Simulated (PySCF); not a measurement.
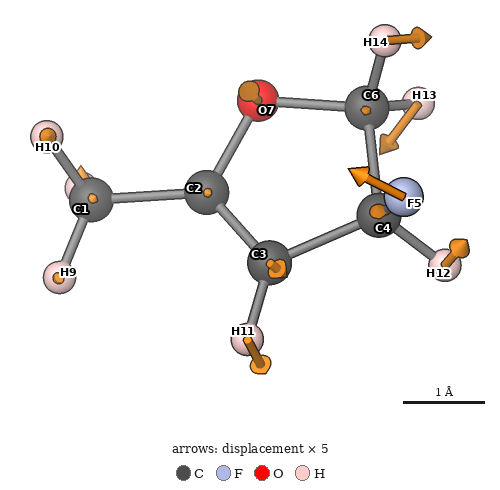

This is a relaxation of C$_{5}$H$_{7}$FO. The starting structure is drawn; orange arrows show the displacements, 5 times their true length. The two geometries are superimposed by the best rigid fit.

A ball-and-stick model, seen at a tilt.

The start comes from GFN2-xTB.

All numbers below come from PySCF, PBE0-D3(BJ)/def2-SVP geometry optimisation, gas phase. 

Q: What happened in the run?

A: After 8 geometry steps the energy has fallen by 0.050 eV. Largest force component: 0.92 eV/Å at the start, 0.011 eV/Å at the end. The forces were under the threshold at step 4 (counted from 0), but the run went on from there. An H atom moves most after the best rigid fit: 0.18 Å. Largest moves by element: H 0.18 Å, F 0.17 Å, O 0.13 Å, C 0.08 Å. Among the contacts that change: C–H 1.070 → 1.088 Å, C–C 1.333 → 1.345 Å, C–H 1.085 → 1.097 Å, C–C 1.538 → 1.527 Å. Among the angles between lasting bonds that change: C–C–H 123.4° → 125.4°. The run took of the order of 60 core-seconds on a shared host.
